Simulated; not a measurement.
**BH$_{3}$F: geometry relaxation**

BH$_{3}$F, multiplicity 2, computed with UKS PBE-D4/def2-SVP.

The input holds or restrains some coordinates. It belongs to a series of runs on one base structure; here: pulled along the bonds that form and break, towards end B.

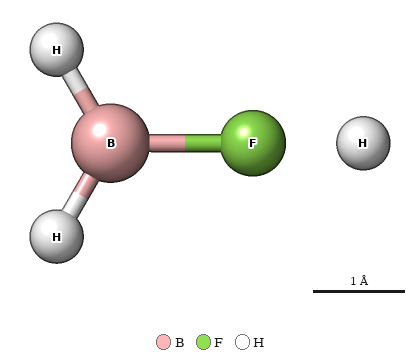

Figure 1. The structure as given in the input (ball-and-stick view, seen on its broad side). Bond lengths as drawn: B–F 1.57 Å and B–H 1.19 Å.

## Input file
```yaml
crystal:
  periodic: [false, false, false]
  atoms:
    - { symbol: B, position_ang: [0.0, 0.0, 0.0] }
    - { symbol: F, position_ang: [0.0, 0.0, 1.57] }
    - { symbol: H, position_ang: [1.0305, 0.0, -0.595] }
    - { symbol: H, position_ang: [-1.0305, 0.0, -0.595] }
    - { symbol: H, position_ang: [0.0, 0.0, 2.79] }
magnetization:
  spin_polarized: true
  initial_magnetization: 1
basis:
  gaussian: { orbitals: def2-SVP }
hamiltonian:
  xc: pbe
  dispersion: d4
relax:
  f_tol: 0.15
  max_steps: 25
  restrain:
    - { distance: [1, 4], at: 0.92, k: 30.0 }
    - { distance: [0, 1], at: 2.52, k: 30.0 }
```

Run as:
```bash
dft run input.yaml --threads 1 --pin off --max-ram 2048MiB --backend cpu --events-out ev --progress --plain --runs-dir out
```

## The program's output
```
The last accepted step is kept in [file] (removed where the run ends without a failure and the disk answers)
Engine: dft, x86_64-unknown-linux-gnu
Functional definition: PBE
  parameter kappa = 0.804
  parameter beta = 0.06672455060314922
  exchange = pbe_x(kappa = kappa, mu = beta*pi^2/3)
  correlation = pbe_c(beta = beta)
476 factors; their error is unknown
mean field evaluation 1: about -3426.7688 eV, gradient 2.0e1 eV
mean field evaluation 2: about -3404.9149 eV, gradient 4.5e1 eV
mean field evaluation 4: about -3430.8856 eV, gradient 9.2e0 eV
mean field evaluation 8: about -3428.3069 eV, gradient 1.4e1 eV
mean field evaluation 16: about -3431.3633 eV, gradient 5.1e-2 eV
mean field evaluation 32: about -3429.6183 eV, gradient 3.8e0 eV
mean field evaluation 64: about -3431.3554 eV, gradient 4.0e-5 eV
mean field evaluation 96: about -3426.7625 eV, gradient 3.1e0 eV
mean field -3431.36340340 eV, -126.1002792134 hartree, gradient 1.9e-6 eV, S^2 0.752930; 11 other end points of the search recorded, 0 dependent functions left out
the calculation of the forces begins
reference -3431.36343730 eV, -126.1002804590 hartree; 9, 8 occupied and 34, 35 virtual orbitals, 476 factors
WARN: the results are in doubt because the forces break the atoms' symmetry
relax step   1: F+E_penalty+E_count = -3431.39331609 eV  Δ(F+E_penalty+E_count) = +0.000e0 eV  max|allowed force component| = 5.191e0 eV/Å  E_restraint = 14.88750000 eV  max|allowed force component, restraints' pulls added| = 3.231e1 eV/Å  Δτ_max = 0.0000 Å  (318 SCF iters, accepted)
  distance F 1 - H 4 = 1.2200 Å
  distance B 0 - F 1 = 1.5700 Å
these checks for a lower state are left out or cut short: starts, cluster_reference, orbital_swaps, neighbouring_geometries, increment
476 factors; their error is unknown
mean field -3430.99126575 eV, -126.0866034068 hartree, gradient 2.1e-5 eV, S^2 0.754419; 0 other end points of the search recorded, 0 dependent functions left out
[... from here on the field's lines of each further geometry are left out, up to the last ...]
relax step   2: F+E_penalty+E_count = -3431.02218685 eV  Δ(F+E_penalty+E_count) = +3.711e-1 eV  max|allowed force component| = 2.025e0 eV/Å  E_restraint = 5.85857101 eV  max|allowed force component, restraints' pulls added| = 2.485e1 eV/Å  Δτ_max = 0.1960 Å  (41 SCF iters, accepted)
relax step   3: F+E_penalty+E_count = -3431.33090271 eV  Δ(F+E_penalty+E_count) = -3.087e-1 eV  max|allowed force component| = 3.900e0 eV/Å  E_restraint = 1.08475854 eV  max|allowed force component, restraints' pulls added| = 8.325e0 eV/Å  Δτ_max = 0.1911 Å  (44 SCF iters, accepted)
relax step   4: F+E_penalty+E_count = -3431.66712840 eV  Δ(F+E_penalty+E_count) = -3.362e-1 eV  max|allowed force component| = 1.243e0 eV/Å  E_restraint = 0.06723076 eV  max|allowed force component, restraints' pulls added| = 1.917e0 eV/Å  Δτ_max = 0.1939 Å  (34 SCF iters, accepted)
relax step   5: F+E_penalty+E_count = -3431.76790850 eV  Δ(F+E_penalty+E_count) = -1.008e-1 eV  max|allowed force component| = 5.833e-1 eV/Å  E_restraint = 0.02222957 eV  max|allowed force component, restraints' pulls added| = 1.235e0 eV/Å  Δτ_max = 0.1946 Å  (32 SCF iters, accepted)
relax step   6: F+E_penalty+E_count = -3431.77525591 eV  Δ(F+E_penalty+E_count) = -7.347e-3 eV  max|allowed force component| = 6.522e-1 eV/Å  E_restraint = 0.01284641 eV  max|allowed force component, restraints' pulls added| = 1.694e0 eV/Å  Δτ_max = 0.0925 Å  (29 SCF iters, accepted)
relax step   7: F+E_penalty+E_count = -3431.82214103 eV  Δ(F+E_penalty+E_count) = -4.689e-2 eV  max|allowed force component| = 4.027e-1 eV/Å  E_restraint = 0.00391798 eV  max|allowed force component, restraints' pulls added| = 2.554e-1 eV/Å  Δτ_max = 0.1678 Å  (30 SCF iters, accepted)
relax step   8: F+E_penalty+E_count = -3431.85787941 eV  Δ(F+E_penalty+E_count) = -3.574e-2 eV  max|allowed force component| = 4.152e-1 eV/Å  E_restraint = 0.00931575 eV  max|allowed force component, restraints' pulls added| = 9.862e-1 eV/Å  Δτ_max = 0.1148 Å  (31 SCF iters, accepted)
relax step   9: F+E_penalty+E_count = -3431.92384555 eV  Δ(F+E_penalty+E_count) = -6.597e-2 eV  max|allowed force component| = 4.456e-1 eV/Å  E_restraint = 0.00431160 eV  max|allowed force component, restraints' pulls added| = 3.629e-1 eV/Å  Δτ_max = 0.2000 Å  (28 SCF iters, accepted)
relax step  10: F+E_penalty+E_count = -3431.97750199 eV  Δ(F+E_penalty+E_count) = -5.366e-2 eV  max|allowed force component| = 4.579e-1 eV/Å  E_restraint = 0.00570541 eV  max|allowed force component, restraints' pulls added| = 2.002e-1 eV/Å  Δτ_max = 0.2000 Å  (31 SCF iters, accepted)
relax step  11: F+E_penalty+E_count = -3432.01425161 eV  Δ(F+E_penalty+E_count) = -3.675e-2 eV  max|allowed force component| = 4.038e-1 eV/Å  E_restraint = 0.00692882 eV  max|allowed force component, restraints' pulls added| = 2.086e-1 eV/Å  Δτ_max = 0.2000 Å  (32 SCF iters, accepted)
relax step  12: F+E_penalty+E_count = -3432.02033706 eV  Δ(F+E_penalty+E_count) = -6.085e-3 eV  max|allowed force component| = 7.747e-1 eV/Å  E_restraint = 0.00413107 eV  max|allowed force component, restraints' pulls added| = 5.332e-1 eV/Å  Δτ_max = 0.0666 Å  (28 SCF iters, accepted)
relax step  13: F+E_penalty+E_count = -3432.02149146 eV  Δ(F+E_penalty+E_count) = -1.154e-3 eV  max|allowed force component| = 9.226e-1 eV/Å  E_restraint = 0.00376447 eV  max|allowed force component, restraints' pulls added| = 7.328e-1 eV/Å  Δτ_max = 0.0275 Å  (28 SCF iters, accepted)
relax step  14: F+E_penalty+E_count = -3432.02083223 eV  Δ(F+E_penalty+E_count) = +6.592e-4 eV  max|allowed force component| = 1.525e0 eV/Å  E_restraint = 0.08346344 eV  max|allowed force component, restraints' pulls added| = 3.501e0 eV/Å  Δτ_max = 0.1956 Å  (31 SCF iters, rejected (line search))
relax step  15: F+E_penalty+E_count = -3432.04011919 eV  Δ(F+E_penalty+E_count) = -1.863e-2 eV  max|allowed force component| = 5.533e-1 eV/Å  E_restraint = 0.00796854 eV  max|allowed force component, restraints' pulls added| = 9.677e-2 eV/Å  Δτ_max = 0.0971 Å  (28 SCF iters, accepted)
relax step  16: F+E_penalty+E_count = -3432.05209531 eV  Δ(F+E_penalty+E_count) = -1.198e-2 eV  max|allowed force component| = 3.643e-1 eV/Å  E_restraint = 0.02085228 eV  max|allowed force component, restraints' pulls added| = 9.783e-1 eV/Å  Δτ_max = 0.0980 Å  (28 SCF iters, rejected (line search))
relax step  17: F+E_penalty+E_count = -3432.04673157 eV  Δ(F+E_penalty+E_count) = -6.612e-3 eV  max|allowed force component| = 4.147e-1 eV/Å  E_restraint = 0.01050806 eV  max|allowed force component, restraints' pulls added| = 2.626e-1 eV/Å  Δτ_max = 0.0478 Å  (28 SCF iters, accepted)
the calculation of the forces begins
reference -3432.01789319 eV, -126.1243312693 hartree; 9, 8 occupied and 34, 35 virtual orbitals, 476 factors
relax step  18: F+E_penalty+E_count = -3432.04905386 eV  Δ(F+E_penalty+E_count) = -2.322e-3 eV  max|allowed force component| = 5.843e-1 eV/Å  E_restraint = 0.00983210 eV  max|allowed force component, restraints' pulls added| = 5.613e-2 eV/Å  Δτ_max = 0.0500 Å  (27 SCF iters, accepted)
  distance F 1 - H 4 = 0.9424 Å
  distance B 0 - F 1 = 2.5077 Å
476 factors; their error is unknown
mean field evaluation 256: about -3432.0367 eV, gradient 3.8e-2 eV
```

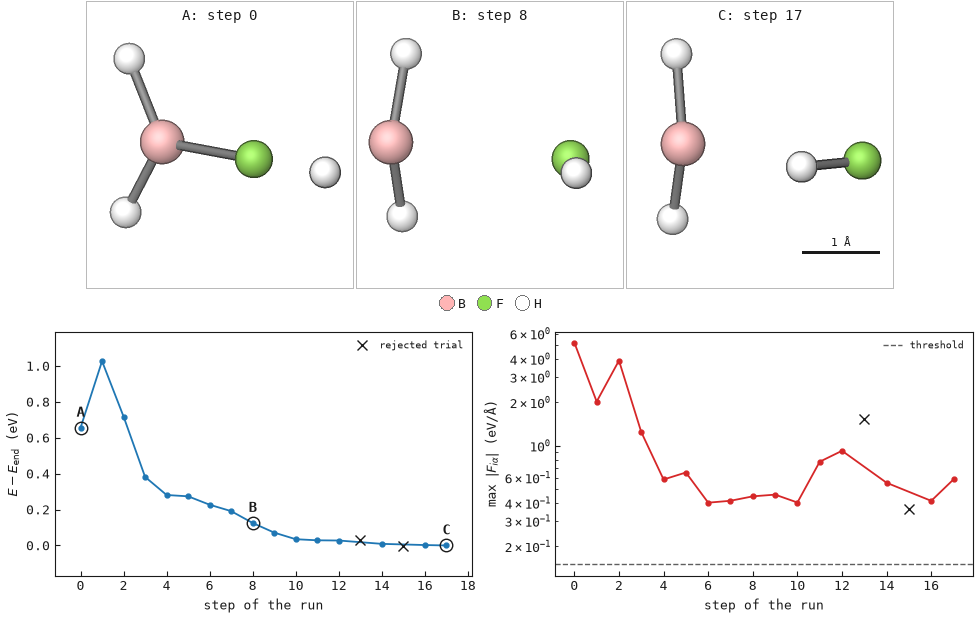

Figure 2. Frames of the restrained relaxation (ball-and-stick view, seen at a tilt) above the curves, on which the letters mark them (the first geometry is step 0 here and step 1 in the log).

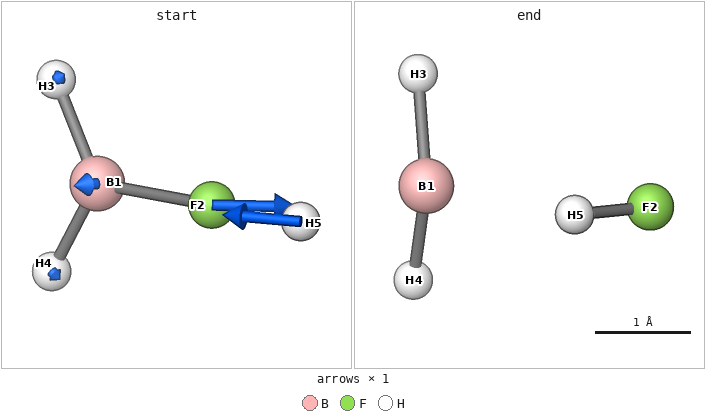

Figure 3. Before (left) and after (right) the restrained relaxation, at one scale (ball-and-stick view, seen at a tilt). The blue arrows give the displacements, at true length. The energy falls by 0.656 eV in 17 geometry steps. The largest force component goes from 5.2 to 0.58 eV/Å. The line search rejected the trial steps at points 13, 15 (counted from 0) and went back. F2 moves most after the best rigid fit: 0.90 Å. By element the largest moves are F 0.90 Å, H 0.88 Å, B 0.30 Å. Among the contacts that change: B1–F2 1.570 → 2.508 Å, F2–H5 1.220 → 0.942 Å, B1–H3 1.190 → 1.210 Å. New bonds form: F2–H5 (1.22 → 0.94 Å). Bonds break: B1–F2 (1.57 → 2.51 Å). Among the angles that change: H3–B1–H4 120.0° → 132.3°. (Atoms are counted from 1 in the order of the input.)

```
mean field -3432.01786702 eV, -126.1243303075 hartree, gradient 2.3e-5 eV, S^2 0.751617; 1 other end points of the search recorded, 0 dependent functions left out
the calculation of the forces begins
reference -3432.01789319 eV, -126.1243312693 hartree; 9, 8 occupied and 34, 35 virtual orbitals, 476 factors
Total energy: -3432.04908003 eV, -126.1254773648 hartree
Atom 0 at    -0.000124     0.282404    -0.093651 Å, force     0.001758    -0.142272     0.326589 eV/Å
Atom 1 at     0.000719    -0.578294     2.261683 Å, force     0.000213    -0.462840    -0.140793 eV/Å
Atom 2 at     1.106970    -0.011126    -0.485421 Å, force    -0.016409     0.010732     0.009967 eV/Å
Atom 3 at    -1.107550    -0.011328    -0.484073 Å, force     0.014596     0.010127     0.009019 eV/Å
Atom 4 at    -0.000015     0.318344     1.971463 Å, force    -0.000158     0.584253    -0.204783 eV/Å
Dipole moment:    -0.000261     0.214828    -0.124589 e Å
```

## Trajectory as extended XYZ (Å, eV, eV/Å), 18 frames, from step=1 to step=18
```
5
Properties=species:S:1:pos:R:3:forces:R:3 step=1 energy=-3431.39332
B     0.0000    0.0000    0.0000    0.0000   0.3870   1.9303
F     0.0000    0.0000    1.5700    0.0000   0.4636  -5.1905
H     1.0305    0.0000   -0.5950    0.6969  -0.2430   0.2172
H    -1.0305    0.0000   -0.5950   -0.6969  -0.2430   0.2172
H     0.0000    0.0000    2.7900    0.0000  -0.3645   2.8257
5
Properties=species:S:1:pos:R:3:forces:R:3 step=2 energy=-3431.02219
B     0.0000    0.0421   -0.1608    0.0000   1.2451   0.1293
F     0.0000    0.0318    1.7634    0.0000   0.1923   1.3209
H     1.0857   -0.0231   -0.6515    0.4540  -0.5788   0.2874
H    -1.0857   -0.0231   -0.6515   -0.4540  -0.5788   0.2874
H     0.0000   -0.0277    2.8705    0.0000  -0.2797  -2.0249
5
Properties=species:S:1:pos:R:3:forces:R:3 step=3 energy=-3431.33090
B     0.0000    0.0745   -0.2991    0.0000   1.3994  -0.3453
F     0.0000    0.0313    1.9545    0.0000   0.2012  -3.9002
H     1.1079   -0.0373   -0.6592    0.9144  -0.6123   0.2387
H    -1.1079   -0.0373   -0.6592   -0.9144  -0.6123   0.2387
H     0.0000   -0.0312    2.8330    0.0000  -0.3760   3.7681
5
Properties=species:S:1:pos:R:3:forces:R:3 step=4 energy=-3431.66713
B     0.0000    0.1992   -0.4475    0.0000   0.8606   0.0822
F     0.0000    0.0134    1.9986    0.0000   0.0141  -1.2435
H     1.1461   -0.0890   -0.6471    0.0638  -0.4017   0.0343
H    -1.1461   -0.0890   -0.6471   -0.0638  -0.4017   0.0343
H     0.0000   -0.0347    2.9131    0.0000  -0.0712   1.0928
5
Properties=species:S:1:pos:R:3:forces:R:3 step=5 energy=-3431.76791
B     0.0000    0.3685   -0.5435    0.0000  -0.4137   0.2401
F     0.0000   -0.0903    1.9687    0.0000  -0.0606   0.1435
H     1.1268   -0.1507   -0.5777   -0.5833   0.2010  -0.0472
H    -1.1268   -0.1507   -0.5777    0.5833   0.2010  -0.0472
H     0.0000    0.0232    2.9003    0.0000   0.0723  -0.2892
5
Properties=species:S:1:pos:R:3:forces:R:3 step=6 energy=-3431.77526
B     0.0000    0.3297   -0.5138    0.0000   0.1826   0.1851
F     0.0000    0.0022    1.9709    0.0000  -0.0639   0.5099
H     1.1107   -0.1467   -0.6015   -0.0553  -0.0937  -0.0214
H    -1.1107   -0.1467   -0.6015    0.0553  -0.0937  -0.0214
H     0.0000   -0.0385    2.9158    0.0000   0.0688  -0.6522
5
Properties=species:S:1:pos:R:3:forces:R:3 step=7 energy=-3431.82214
B     0.0000    0.3761   -0.4697    0.0000  -0.1247   0.1764
F     0.0000   -0.1654    1.9781    0.0000  -0.2308  -0.4027
H     1.0879   -0.1493   -0.6055   -0.0119   0.0688   0.0176
H    -1.0879   -0.1493   -0.6055    0.0119   0.0688   0.0176
H     0.0000    0.0880    2.8726    0.0000   0.2179   0.1912
5
Properties=species:S:1:pos:R:3:forces:R:3 step=8 energy=-3431.85788
B     0.0000    0.3792   -0.4554    0.0000  -0.1664   0.2979
F     0.0000   -0.2796    1.9896    0.0000   0.0524   0.1511
H     1.0956   -0.1357   -0.5901   -0.0851   0.0730  -0.0169
H    -1.0956   -0.1357   -0.5901    0.0851   0.0730  -0.0169
H     0.0000    0.1719    2.8160    0.0000  -0.0320  -0.4152
5
Properties=species:S:1:pos:R:3:forces:R:3 step=9 energy=-3431.92385
B     0.0000    0.3826   -0.3764    0.0000  -0.2004   0.4456
F     0.0000   -0.4142    2.0055    0.0000  -0.0474  -0.2521
H     1.0905   -0.1194   -0.5505    0.0227   0.0565  -0.0660
H    -1.0905   -0.1194   -0.5505   -0.0227   0.0565  -0.0660
H     0.0000    0.2704    2.6419    0.0000   0.1348  -0.0615
5
Properties=species:S:1:pos:R:3:forces:R:3 step=10 energy=-3431.97750
B     0.0002    0.3579   -0.2748    0.0014  -0.1545   0.4579
F     0.0029   -0.5132    2.0747    0.0004  -0.1293  -0.3620
H     1.0890   -0.0930   -0.5425    0.1053   0.0193  -0.0472
H    -1.0894   -0.0914   -0.5417   -0.1061   0.0185  -0.0463
H    -0.0026    0.3396    2.4543   -0.0010   0.2460  -0.0025
5
Properties=species:S:1:pos:R:3:forces:R:3 step=11 energy=-3432.01425
B    -0.0008    0.3229   -0.1932   -0.0031  -0.1782   0.4038
F     0.0016   -0.5662    2.1498   -0.0011  -0.1591  -0.3253
H     1.1030   -0.0605   -0.5197   -0.0457   0.0291  -0.0064
H    -1.1041   -0.0604   -0.5228    0.0501   0.0297  -0.0030
H     0.0003    0.3642    2.2559   -0.0002   0.2785  -0.0692
5
Properties=species:S:1:pos:R:3:forces:R:3 step=12 energy=-3432.02034
B     0.0008    0.3117   -0.1682   -0.0034  -0.1295   0.4068
F     0.0002   -0.5699    2.1778    0.0019  -0.6593  -0.3093
H     1.1019   -0.0502   -0.5166    0.0141   0.0065  -0.0080
H    -1.1015   -0.0507   -0.5125   -0.0116   0.0076  -0.0089
H    -0.0014    0.3591    2.1895   -0.0009   0.7747  -0.0807
5
Properties=species:S:1:pos:R:3:forces:R:3 step=13 energy=-3432.02149
B     0.0007    0.3161   -0.1597   -0.0035  -0.1924   0.3822
F     0.0000   -0.5696    2.1845    0.0016  -0.7980  -0.2832
H     1.1004   -0.0515   -0.5102    0.0028   0.0333  -0.0008
H    -1.1000   -0.0523   -0.5067   -0.0002   0.0346  -0.0015
H    -0.0010    0.3573    2.1621   -0.0007   0.9226  -0.0966
5
Properties=species:S:1:pos:R:3:forces:R:3 step=14 energy=-3432.02083 accepted=F
B     0.0013    0.2941   -0.0855    0.0117  -0.3322   0.3557
F    -0.0017   -0.5895    2.2613    0.0030   1.5245  -0.7720
H     1.0964   -0.0309   -0.4896    0.0187   0.0956   0.0554
H    -1.0949   -0.0329   -0.4828   -0.0328   0.0925   0.0464
H    -0.0011    0.3593    1.9666   -0.0006  -1.3804   0.3146
5
Properties=species:S:1:pos:R:3:forces:R:3 step=15 energy=-3432.04012
B     0.0006    0.3072   -0.1226   -0.0011  -0.2262   0.3353
F     0.0017   -0.5828    2.2194    0.0012  -0.4237  -0.2260
H     1.1016   -0.0337   -0.4980   -0.0180   0.0486   0.0198
H    -1.1017   -0.0330   -0.4950    0.0187   0.0480   0.0192
H    -0.0021    0.3424    2.0662   -0.0008   0.5533  -0.1482
5
Properties=species:S:1:pos:R:3:forces:R:3 step=16 energy=-3432.05210 accepted=F
B    -0.0002    0.2904   -0.0888   -0.0025  -0.1737   0.3643
F     0.0016   -0.5858    2.2606   -0.0011   0.1058  -0.3272
H     1.0976   -0.0145   -0.4862    0.0929   0.0213   0.0017
H    -1.0985   -0.0141   -0.4856   -0.0902   0.0213   0.0029
H    -0.0006    0.3240    1.9700    0.0009   0.0254  -0.0416
5
Properties=species:S:1:pos:R:3:forces:R:3 step=17 energy=-3432.04673
B     0.0001    0.2903   -0.1052    0.0075  -0.1900   0.2829
F     0.0010   -0.5835    2.2449    0.0003  -0.2970  -0.2163
H     1.1077   -0.0197   -0.4958   -0.0896   0.0375   0.0464
H    -1.1079   -0.0195   -0.4934    0.0818   0.0349   0.0428
H    -0.0009    0.3324    2.0194    0.0000   0.4147  -0.1558
5
Properties=species:S:1:pos:R:3:forces:R:3 step=18 energy=-3432.04905
B    -0.0001    0.2824   -0.0937    0.0018  -0.1423   0.3266
F     0.0007   -0.5783    2.2617    0.0002  -0.4628  -0.1408
H     1.1070   -0.0111   -0.4854   -0.0164   0.0107   0.0100
H    -1.1076   -0.0113   -0.4841    0.0146   0.0101   0.0090
H     0.0000    0.3183    1.9715   -0.0002   0.5843  -0.2048
```

## Key numbers

```tsv
quantity	value
outcome	converged under the restraints of the input
total energy	−3432.0491 eV
mean-field energy	−3432.0179 eV
⟨S²⟩	0.752
largest force (length of the vector) at the end, held atoms and coordinates included	0.619 eV/Å
hardware	1 thread of AMD EPYC (Zen 5), 24 GiB of memory available, shared host
wall time	9.4 s
peak memory	0.13 GiB
```
